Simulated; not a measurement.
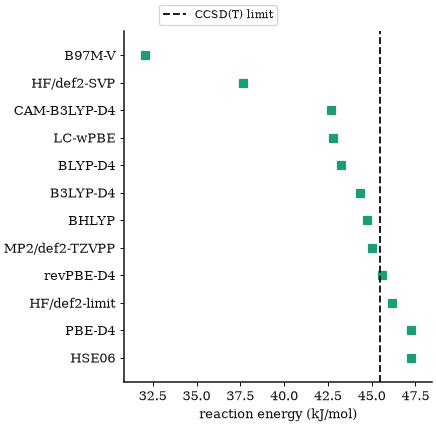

Electronic reaction energy of Al₂H₃SOF ([OH][Al]([SH])[AlH][F]) + CH₅B (BC) → CH₅AlBF (C[BH][AlH][F]) + AlH₃SO ([OH][AlH][SH]) (SMILES in brackets) at several levels (functionals in def2-TZVPP unless a basis is named), isolated molecules at PBE0-D4 triple-zeta geometries, minima by their frequencies, no zero-point or thermal terms. The line is frozen-core CCSD(T) at the basis limit (MP2 extrapolated from triple and quadruple zeta, plus CCSD(T) less MP2 in a smaller set). No dispersion term is added to LC-wPBE, BHLYP and HSE06. The distance of HF/def2-SVP and MP2/def2-TZVPP to the limit includes basis error.

> Which level comes closest to the line (CCSD(T) limit), and which misses most?

Closest revPBE-D4 (45.6 kJ/mol), against 45.5 kJ/mol; farthest B97M-V (32.1 kJ/mol).

> Give the values.

| level | kJ/mol | less CCSD(T) limit |
| --- | --- | --- |
| B97M-V | 32.1 | −13.4 |
| HF/def2-SVP | 37.7 | −7.8 |
| CAM-B3LYP-D4 | 42.7 | −2.8 |
| LC-wPBE | 42.8 | −2.7 |
| BLYP-D4 | 43.3 | −2.2 |
| B3LYP-D4 | 44.3 | −1.1 |
| BHLYP | 44.7 | −0.8 |
| MP2/def2-TZVPP | 45.0 | −0.5 |
| revPBE-D4 | 45.6 | 0.1 |
| HF/def2-limit | 46.2 | 0.7 |
| PBE-D4 | 47.2 | 1.8 |
| HSE06 | 47.2 | 1.8 |
| CCSD(T) limit | 45.5 | 0.0 |

Caveats: one conformer of each flexible molecule.
